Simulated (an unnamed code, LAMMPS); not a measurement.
# Glassy 85GeO2-15Li2O (mol %) (78 atoms): a short ab initio trajectory, part 2 of 2

How do the atoms of glassy 85GeO2-15Li2O (mol %) (78 atoms) move, and what local order do they keep?

unnamed code; Kohn-Sham DFT, PBE, PAW (set soft_2), plane waves.

The cell: 22 Ge, 8 Li and 48 O. The quench rate of 10 K/ps is many orders above laboratory rates. The starting topology of bonds comes from the classical model. Only the Γ point is sampled, in a cell whose shortest periodic width is 10 Å.

So far. Step 3 (Single point at the start): Neighbours are counted within 2.08 Å (O-Ge), 2.58 Å (O-Li).

### Step 4. Dynamics at 900 K

A Langevin thermostat couples each atom to a heat bath, at the price of damped dynamics. The time step is 1.0 fs.

input.yaml

```yaml
crystal:
  lattice:
    - [10.36408, 0.0, 0.0]
    - [0.0, 10.36408, 0.0]
    - [0.0, 0.0, 10.36408]
  atoms:
    [... the 78 atom lines of step 3 ...]
kpoints:
  mp_grid: { grid: [1, 1, 1] }
hamiltonian:
  xc: pbe
scf:
  occupations: { method: fermi_dirac, width: 0.078 }
output:
  forces: true
  stress: true
md:
  timestep: 1.0
  n_steps: 330
  ensemble: nvt_langevin
  temperature: 900
  initial_velocities: maxwell_boltzmann
  seed: 9359
```

Started as:

```sh
dft run input.yaml --threads 4 --pin off --max-ram 8192MiB --backend cpu --events-out ev --progress --plain --runs-dir out
```

Numbers of over 12 decimals in the logs are rounded to 6 here.

The log of the run:

```text
Warning: md: disabling space-group detection — thermal motion breaks the input geometry's symmetry, so no spatial operation reduces the k-mesh or symmetrises the density; time reversal is kept, so that k and −k are solved as one point where they differ and the mesh holds both, and exact exchange and, on two spinor components, a DFT+U term hold to it where the run has them: [...]
Warning: output.stress: scf.convergence.dr2_threshold = 7.8e-8 eV (the default of an md: trajectory) is looser than the 7.8e-9 eV advised for a printed stress (1e-10 eV for each atom of the cell: 78). What an SCF threshold leaves in a stress goes as its square root, and in the free energy as the threshold itself, and one threshold admits the most on a small cell: [...]
Engine: dft, aarch64-unknown-linux-gnu
Pseudopotentials: kind: paw
Pseudopotential: Ge, paw, valence charge 14, recommended cutoff 420 eV (normal), Ge.paw
Pseudopotential: Li, paw, valence charge 3, recommended cutoff 420 eV (normal), Li.paw
Pseudopotential: O, paw, valence charge 6, recommended cutoff 420 eV (normal), O.paw
[... 5 lines on functional and potentials left out ...]
Crystal: 78 atoms, lattice volume = 1113.249 Å³
Basis set: ecut = 420 eV, 21823 PW (Γ), exchange–correlation on 144×144×144 points (8 copies of the dense FFT grid, shifted against one another)
Bands: 388, of which v1, the nominal top of the filled ones, is band 310 counted from 1 (309 counted from 0)
Symmetry: 1 space group operations
k-points: 1
[... 7 lines on functional and potentials left out ...]
Initial density: superposition of atomic densities (neutral atoms: chi_scale 0, normalization atom), corrected by the library's trained network
Initial wavefunctions: pseudopotential atomic-orbital guess
Functional: x = pbe(κ = 0.804, μ = 0.219515), c = pbe(β = 0.066725)
SCF iter   1: F=—  HF=-123361.025113 eV  |F-HF|=—  |Δ(HF+E_count)|=         —  Δρ=2.69e-3  dr2=9.85e-2  ethr=1.77e-3  ⟨swp⟩=6.0  Hψ=1530  notcnv=0  defer=42
preconditioner: auto → Resta (q_TF=auto, 2.475 Å⁻¹)  ε∞=2.7  [insulator: Δε(μ)=1.595 eV  Ē_g=20.864 eV  σ=0.078 eV  W_gap=1.00  n_scr=256 (ndim 8)  ℏωp=27.4 eV  f_vac=0.234  D(μ)=0.00/eV (n_scr^D=0)  ε∞_Penn≈2.7]
SCF iter   2: F=—  HF=-123361.016761 eV  |F-HF|=—  |Δ(HF+E_count)|=   8.35e-3  Δρ=1.47e-3  dr2=2.00e-2  ethr=1.59e-5  ⟨swp⟩=2.0  Hψ=489  notcnv=0  defer=62
SCF iter   3: F=—  HF=-123361.017649 eV  |F-HF|=—  |Δ(HF+E_count)|=   8.88e-4  Δρ=6.62e-4  dr2=5.93e-3  ethr=3.23e-6  ⟨swp⟩=2.0  Hψ=503  notcnv=0  defer=62
SCF iter   4: F=—  HF=-123361.017349 eV  |F-HF|=—  |Δ(HF+E_count)|=   3.00e-4  Δρ=1.89e-4  dr2=4.52e-4  ethr=9.56e-7  ⟨swp⟩=2.0  Hψ=470  notcnv=0  defer=62
[...]
md step    14: t =    14.00 fs  T =   984.6 K  F+E_penalty+E_count = -123362.60308265 eV  E_kin = 9.927507 eV  P_inst = 3.7881 GPa  (7 SCF iters)
md step    19: t =    19.00 fs  T =   978.6 K  F+E_penalty+E_count = -123363.01271688 eV  E_kin = 9.866834 eV  P_inst = 1.7300 GPa  (7 SCF iters)
md step    24: t =    24.00 fs  T =   963.8 K  F+E_penalty+E_count = -123362.60202371 eV  E_kin = 9.716868 eV  P_inst = 0.1961 GPa  (7 SCF iters)
md step    29: t =    29.00 fs  T =   983.4 K  F+E_penalty+E_count = -123362.09028404 eV  E_kin = 9.914446 eV  P_inst = -0.7601 GPa  (7 SCF iters)
[...]
md step   294: t =   294.00 fs  T =  1053.2 K  F+E_penalty+E_count = -123360.81329382 eV  E_kin = 10.618575 eV  P_inst = -0.5212 GPa  (6 SCF iters)
md step   299: t =   299.00 fs  T =  1026.8 K  F+E_penalty+E_count = -123360.47757009 eV  E_kin = 10.352223 eV  P_inst = -0.3240 GPa  (7 SCF iters)
md step   304: t =   304.00 fs  T =   940.8 K  F+E_penalty+E_count = -123360.07818591 eV  E_kin = 9.485057 eV  P_inst = -0.1606 GPa  (7 SCF iters)
md step   306: t =   306.00 fs  T =   897.0 K  F+E_penalty+E_count = -123359.85614815 eV  E_kin = 9.043827 eV  P_inst = -0.0371 GPa  (6 SCF iters)
Step cancelled. What follows is not a result of the run: it is the report of the last solve that finished, which converged after 6 SCF iterations.
Free energy (F): -123359.856148 eV
Harris-Foulkes:  -123359.856148 eV  (|F-HF|=1.05e-8)
Internal energy: -123359.849699 eV  (E = F + TS)
E sigma→0 (E₀):  -123359.852923 eV
Entropy (-TS):   -0.006449 eV (-0.083 meV/atom)
Fermi energy:    4.518288 eV
--- Per-component energies (eV) ---
  E_band       = -6393.937440
  E_kinetic    = 11006.261041
  E_local      = -90755.758562  (includes V_loc(G=0)·N_el)
  E_nonlocal   = 11395.566478
  E_hartree    = 38437.778414
  E_xc         = -5242.928628
  E_vxc        = -5994.405345  (∫ρ·V_xc dr)
  E_paw        = -52331.558693  (= ΣΔE_a)
  E_vpaw       = -8921.284323  (= ΣTr[D̂ρ^β])
  E_aug_tail   = 0.124054  (compensation charges beyond the density's cutoff)
  E_ewald      = -35869.333803
  E_smearing   = -0.006449  (= −TS)
  E_closure    = 0.000000  (closes the sum)
  Σ components = -123359.856148   (vs F -123359.856148, Δ=0.00e0)
--- Forces (eV/Å), atoms counted from 1 ---
  atom   1  Ge     2.42875939    -3.50577959    -0.14433583
  atom   2  Ge    -0.00749721     0.01424262    -2.07417252
  atom   3  Ge    -0.50945063    -1.67739083     0.50667428
  atom   4  Ge     0.89154753     1.05479376     0.18938140
  atom   5  Ge     0.50180155    -0.25208764    -1.18833891
  atom   6  Ge     2.08646488    -1.35636615    -1.02008694
  atom   7  Ge    -0.14963757    -1.81988205     0.64029783
  atom   8  Ge    -0.28324319    -1.13441140    -1.21577993
[...]
atom  13  Ge     0.90730186    -0.20923633    -0.20823720
  atom  14  Ge     1.17979139     0.72395561    -0.81344664
[...]
atom  77  O      0.27829560     1.59860964    -0.97619387
  atom  78  O     -2.16847498    -0.49083649    -2.12524445
  max |Σ_I F_I| component: 1.25e-4 eV/Å
--- Stress (GPa, compression-positive) ---
       -2.135039       1.556956       0.935163
        1.556953       0.685870      -1.620225
        0.935166      -1.620220      -1.265319
  P = ⅓ Tr σ = -0.9048 GPa (-9.048 kbar)
End of that report.
Error: SIGTERM received: cancelled by the caller after 306 completed MD steps
```

Run time: 82 min. Hardware: 4 threads of Arm Neoverse N1, shared host; peak memory 1.6 GiB.

The walk was cut short by its limit. What follows describes the steps that were made.

Rows from the run:

| time (fs) | T (K) | potential (meV/atom) |
| --- | --- | --- |
| 0.0 | 888 | 0.0 |
| 20.0 | 975 | -25.1 |
| 41.0 | 779 | 12.6 |
| 61.0 | 896 | -7.8 |
| 82.0 | 891 | -11.0 |
| 102.0 | 808 | 3.1 |
| 122.0 | 980 | -1.8 |
| 143.0 | 764 | 30.7 |
| 163.0 | 974 | 9.6 |
| 184.0 | 874 | 17.9 |
| 204.0 | 912 | 16.4 |
| 224.0 | 935 | 18.9 |
| 245.0 | 1065 | 3.5 |
| 265.0 | 973 | 11.5 |
| 286.0 | 1042 | 4.6 |
| 306.0 | 897 | 14.9 |

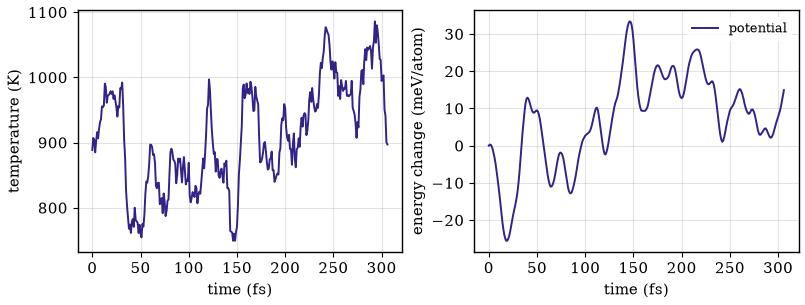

Temperature and energies against time.

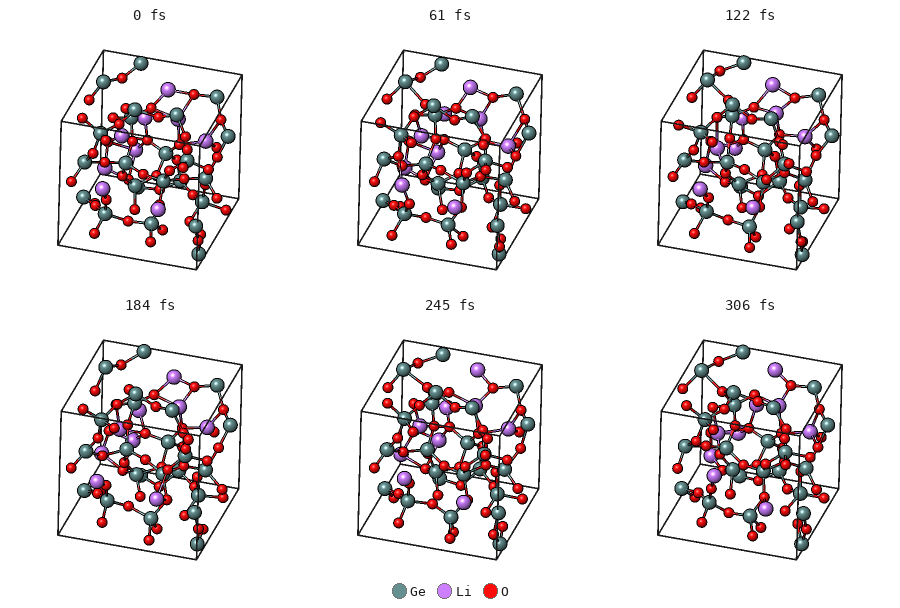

6 frames of the run. Bonds to atoms that aren't drawn are left out.

Mean square displacement from the first frame to the last: Ge 0.10 Å², Li 0.58 Å², O 0.19 Å².

Mean square displacement against time lag:

| time lag (fs) | Ge (Å²) | Li (Å²) | O (Å²) |
| --- | --- | --- | --- |
| 1.0 | 3.3e-5 | 2.8e-4 | 1.4e-4 |
| 7.0 | 0.00156 | 0.0129 | 0.00660 |
| 20.0 | 0.0109 | 0.0848 | 0.0415 |
| 26.0 | 0.0166 | 0.125 | 0.0600 |
| 39.0 | 0.0296 | 0.205 | 0.0977 |
| 45.0 | 0.0354 | 0.237 | 0.114 |
| 51.0 | 0.0408 | 0.267 | 0.131 |
| 64.0 | 0.0512 | 0.332 | 0.160 |
| 70.0 | 0.0554 | 0.363 | 0.171 |
| 83.0 | 0.0640 | 0.424 | 0.192 |
| 89.0 | 0.0679 | 0.446 | 0.201 |
| 102.0 | 0.0754 | 0.482 | 0.217 |
| 108.0 | 0.0782 | 0.491 | 0.222 |
| 115.0 | 0.0809 | 0.495 | 0.227 |
| 127.0 | 0.0844 | 0.487 | 0.235 |
| 134.0 | 0.0858 | 0.474 | 0.240 |
| 146.0 | 0.0871 | 0.448 | 0.247 |
| 153.0 | 0.0873 | 0.433 | 0.250 |

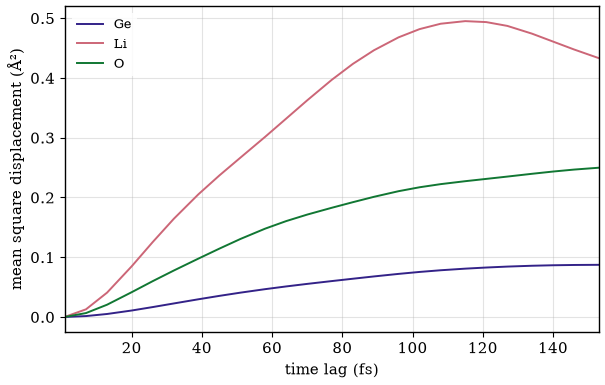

Mean square displacement, plotted against time lag.

Over the second half of 306 fs the temperature averages 959 K with swings of 61 K r.m.s. From first frame to last Li has the largest mean square displacement, 0.58 Å² at the end; the farthest move is 1.06 Å. The run spans 0.31 ps, too short for its means to be equilibrium values.

### Step 5. Structure statistics late in the run

The g(r) is a mean over the second half; what follows it is taken at the last frame.

Bonds before and after, by the cutoffs listed below:

| pair | bonds before | bonds after | mean before (Å) | mean after (Å) | spread before (Å) | spread after (Å) |
| --- | --- | --- | --- | --- | --- | --- |
| O-Ge | 88 | 89 | 1.730 | 1.801 | 0.041 | 0.087 |

Density 3.61 g/cm³, 14.27 Å³ an atom.

Mean of 14 frames. Pair distribution functions g(r), in bins of 0.2 Å:

| r (Å) | total | O-O | O-Ge | O-Li | Ge-Ge | Ge-Li | Li-Li |
| --- | --- | --- | --- | --- | --- | --- | --- |
| 1.50 | 0.02 | 0.00 | 0.02 | 0.07 | 0.00 | 0.00 | 0.00 |
| 1.70 | 2.46 | 0.00 | 6.50 | 1.64 | 0.00 | 0.00 | 0.00 |
| 1.90 | 2.10 | 0.00 | 4.75 | 3.59 | 0.00 | 0.00 | 0.00 |
| 2.10 | 0.31 | 0.00 | 0.23 | 1.79 | 0.00 | 0.00 | 0.21 |
| 2.30 | 0.16 | 0.01 | 0.09 | 0.81 | 0.00 | 0.00 | 2.24 |
| 2.50 | 0.35 | 0.52 | 0.09 | 0.57 | 0.00 | 0.23 | 3.30 |
| 2.70 | 0.96 | 2.05 | 0.04 | 0.54 | 0.00 | 0.99 | 3.94 |
| 2.90 | 1.39 | 2.91 | 0.16 | 0.66 | 0.18 | 2.00 | 1.90 |
| 3.10 | 1.30 | 2.21 | 0.36 | 0.73 | 1.23 | 2.23 | 1.64 |
| 3.30 | 0.97 | 0.96 | 0.49 | 0.61 | 2.79 | 2.05 | 1.46 |
| 3.50 | 0.92 | 0.78 | 0.69 | 0.73 | 2.50 | 1.58 | 0.24 |
| 3.70 | 0.83 | 0.63 | 1.03 | 0.89 | 0.74 | 0.96 | 0.51 |
| 3.90 | 0.88 | 0.53 | 1.30 | 1.19 | 0.55 | 0.45 | 0.45 |
| 4.10 | 1.04 | 0.53 | 1.57 | 1.39 | 0.97 | 0.52 | 0.65 |
| 4.30 | 1.14 | 0.59 | 1.89 | 1.18 | 0.70 | 0.52 | 1.92 |
| 4.50 | 1.19 | 0.74 | 1.82 | 1.35 | 0.75 | 0.60 | 1.66 |
| 4.70 | 1.10 | 0.98 | 1.22 | 1.21 | 0.99 | 1.02 | 1.29 |
| 4.90 | 1.02 | 1.18 | 0.72 | 1.16 | 1.38 | 0.95 | 1.07 |
| 5.10 | 0.96 | 1.27 | 0.57 | 0.91 | 1.29 | 0.98 | 0.80 |

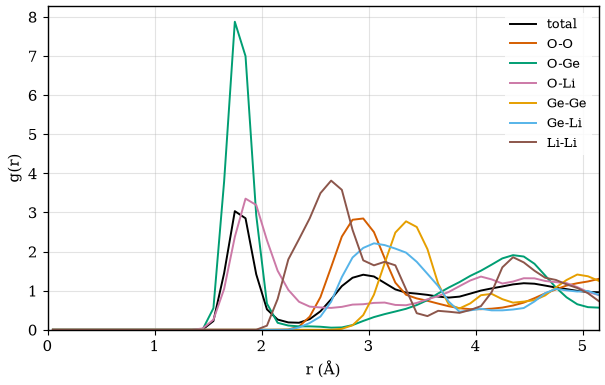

Pair distribution functions, lightly smoothed.

Bonds by pair of elements; cutoffs follow the first minimum of g(r), held within bounds set by covalent radii, and pairs that aren't listed don't count as bonded:

| pair A-B | cutoff (Å) | bonds | mean length (Å) | spread (Å) | shortest (Å) | B about A | A about B |
| --- | --- | --- | --- | --- | --- | --- | --- |
| O-Ge | 2.27 | 89 | 1.80 | 0.087 | 1.65 | 1.85 | 4.04 |
| O-Li | 2.58 | 30 | 2.05 | 0.254 | 1.59 | 0.625 | 3.75 |

The cutoff for O-Li falls short of the minimum of g(r), so counts run low and odd coordinations can be artefacts.

How many atoms have how many bonded neighbours:

| element | mean | 2 | 3 | 4 | 5 |
| --- | --- | --- | --- | --- | --- |
| Ge | 4.04 | 0 | 0 | 21 | 1 |
| Li | 3.75 | 1 | 1 | 5 | 1 |
| O | 2.48 | 27 | 19 | 2 | 0 |

Bond angles (no mean is given where the spread exceeds 20°):

| angle | count | mean (°) | spread (°) |
| --- | --- | --- | --- |
| O-Ge-O | 136 | 109 | 12.2 |
| O-Li-O | 44 | - | - |
| Ge-O-Li | 43 | - | - |
| Ge-O-Ge | 42 | 138 | 16 |
| Li-O-Li | 11 | 93.8 | 17 |

Oxygen atoms by the number of network formers (Si, P, Ge, B, Al, As, Ga) bound to them:

| network formers bound to O | O atoms | per cent |
| --- | --- | --- |
| 0 | 0 | 0 |
| 1 | 8 | 16.7 |
| 2 | 39 | 81.2 |
| 3 | 1 | 2.1 |

Network units: each former by its oxygen neighbours and how many of them bridge to another former:

| former | O neighbours | bridging O | atoms |
| --- | --- | --- | --- |
| Ge | 4 | 2 | 2 |
| Ge | 4 | 3 | 4 |
| Ge | 4 | 4 | 15 |
| Ge | 5 | 5 | 1 |

Bond length by coordination (bonds to H left out):

| element | coordination | atoms | mean bond length (Å) |
| --- | --- | --- | --- |
| Ge | 4 | 21 | 1.79 |
| Ge | 5 | 1 | 1.99 |
| Li | 2 | 1 | 2.02 |
| Li | 3 | 1 | 1.92 |
| Li | 4 | 5 | 2.05 |
| Li | 5 | 1 | 2.15 |
| O | 2 | 27 | 1.79 |
| O | 3 | 19 | 1.92 |
| O | 4 | 2 | 2.00 |

Rings of the network by King's shortest-path rule, up to 12 atoms, one path for each pair of neighbours; H, halogens, alkali and alkaline-earth atoms are left out, and the last column divides by all other atoms, bonded or not:

| ring size (atoms) | rings | per network atom |
| --- | --- | --- |
| 6 | 1 | 0.014 |
| 8 | 2 | 0.029 |
| 10 | 5 | 0.071 |
| 12 | 10 | 0.143 |

For some of the pairs, g(r) has its first main peak near 3.0 Å (O-O), 1.8 Å (O-Ge), 1.8 Å (O-Li), 3.3 Å (Ge-Ge) and 3.0 Å (Ge-Li). The O-Ge-O angle averages 109° with a spread of 12°. 81 % of the oxygens bridge two formers (Ge) and 17 % are non-bridging; 2 % join three. The commonest Ge unit has 4 oxygens, 4 of them shared with other formers (15 of 22 atoms). Rings of 12 atoms are the most common (56 % of those counted); sizes run from 6 to 12, where the search stops.

### Step 6. Summary of results

| Item | Value |
| --- | --- |
| mean temperature, second half | 959.3 K |
| temperature swing, second half | 60.89 K |
| mean pressure, second half | -0.5786 GPa |
| wall time of the 2 DFT runs | 82 min |

**Reading.** Over the second half of 306 fs the temperature averages 959 K with swings of 61 K r.m.s. The run spans 0.31 ps, too short for its means to be equilibrium values. 81 % of the oxygens bridge two formers (Ge) and 17 % are non-bridging; 2 % join three.

What to keep in mind: The force components of 1.2 eV/Å r.m.s. hold both thermal displacement and the mismatch between the potential that made the cell and DFT. The pressure of 6.8 GPa is that of one thermal frame at a volume set beforehand, without the kinetic term.

[Logs are printed without paths, hosts, clocks, repeated set-up lines and the standing remarks that a program may print on its own settings, such as how far it seeks lower states.]

[Hosts, paths, dates, database ids (printed as entryN), source tags and the programs' standing remarks are cut or masked in the printed files.]
